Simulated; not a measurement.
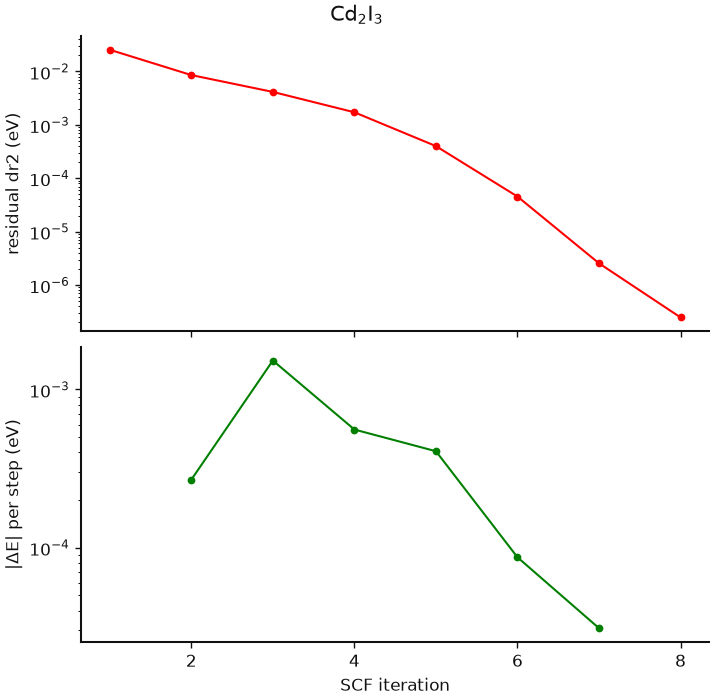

The plot shows the SCF iterations of a calculation: density residual dr2, step-to-step change of the Harris–Foulkes energy. Energy differences below 3 × 10⁻⁶ eV aren't drawn. The starting density is a sum of atomic densities corrected by a trained network.

Cd₂I₃ (5 atoms in the cell), run with an electronic-structure code.

```
crystal:
  lattice:
    - [5.1214130117, 0.0, 0.0]
    - [-2.5607065059, 4.4352737714, 0.0]
    - [0.0, 0.0, 9.5604654035]
  atoms:
    - { symbol: Cd, position: [0.3333333333, 0.6666666667, 0.0] }
    - { symbol: Cd, position: [0.0, 0.0, 0.5] }
    - { symbol: I, position: [0.3333333333, 0.6666666667, 0.5] }
    - { symbol: I, position: [0.0, 0.0, 0.193472346] }
    - { symbol: I, position: [0.0, 0.0, 0.806527654] }
  symmetry: { detect: false }
basis:
  ecutwfc: "550 eV"
  ecutrho_ratio: 4
kpoints:
  mp_grid: { grid: [12, 12, 4] }
hamiltonian:
  xc: pbe
scf:
  occupations: { method: gaussian, width: 0.1 }
output:
  forces: true
  eigenvalues: true
  stress: true
```

Command:
```bash
dft run input.yaml --threads 1 --pin off --max-ram 2560MiB --backend cpu --events-out ev --progress --plain --runs-dir out
```

Was self-consistency reached?

Answer. It was still iterating, at step 8, when the time limit ended it. The residual is still falling at the last step (down to 2.5 × 10⁻⁷).

Run time: the run behind this (5 atoms in its input) was stopped at its time limit after 2.8 min of wall time on one thread of AMD EPYC 9R14 (Zen 4), with a peak memory of 2.4 GiB. The host was shared, and the program was a development build.
